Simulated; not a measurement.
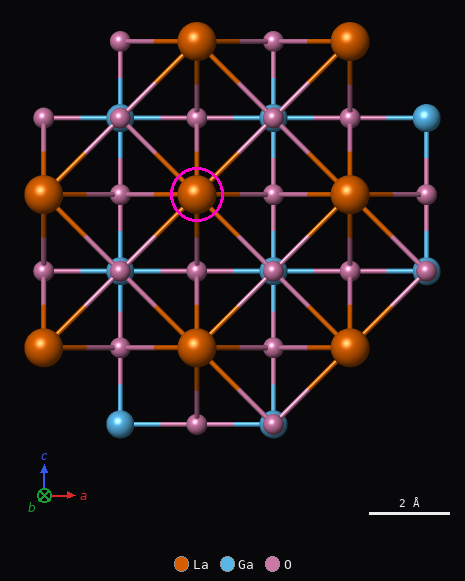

Perfect LaGaO3. Style: ball-and-stick. Shown: the atoms within 6.0 Å of one point, in a slice 4.2 Å thick across the line of sight, along the b axis.

Computed with an electronic-structure code, DFT, PBEsol, PAW, plane waves. Settings: plane-wave cutoff 420 eV; k-point mesh 1 × 1 × 1; mesh shifted by (0.25, 0.25, 0.25); collinear spin. Fermi-Dirac smearing of 0.01 eV. A uniform background neutralises the charged cell. The axes drawn are those of the host's conventional cell.

An extra silicon atom is put between the host's atoms (an interstitial) at the ringed place, in charge state −1. The supercell has 40 sites, and the atoms are relaxed at the host's cell.

Q: Predict the relaxed surroundings of the defect.

A: The Si atom starts at a place that has, in the undisturbed host, about 4 O at 1.93 to 1.94 Å, 2 La at 1.93 Å around it and ends with 2 O at 1.80 to 1.85 Å, 1 Ga at 2.12 Å. Of the host's atoms, an oxygen atom moves furthest from its site, by 0.96 Å. The Si atom itself moves about 1.19 Å from where it was put, the exact value depending on how a shift of the host is counted. The cell's net moment is 1.00 μB.

The relaxed defect, seen from the same direction:

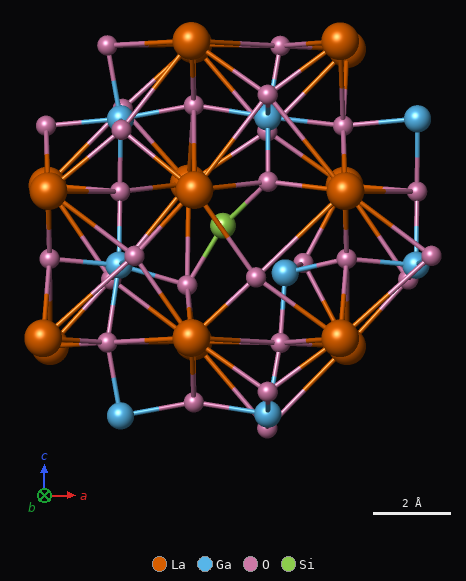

Limits of the set-up: the periodic images lie only 7.7 Å apart, so the values are limited by the cell's size; the cell is charged, on a uniform background, and energies carry no finite-size correction.

The PBEsol relaxation behind this (41 atoms in its input) took 4.3 min (wall time) on 7 threads of Arm Neoverse V2. Launch command: `dft run in.yaml --threads 7 --pin off --max-ram 13300MiB --runs-dir r --events-out ev --progress --plain`. The machine was shared, so the time is rough. The program was a development build.
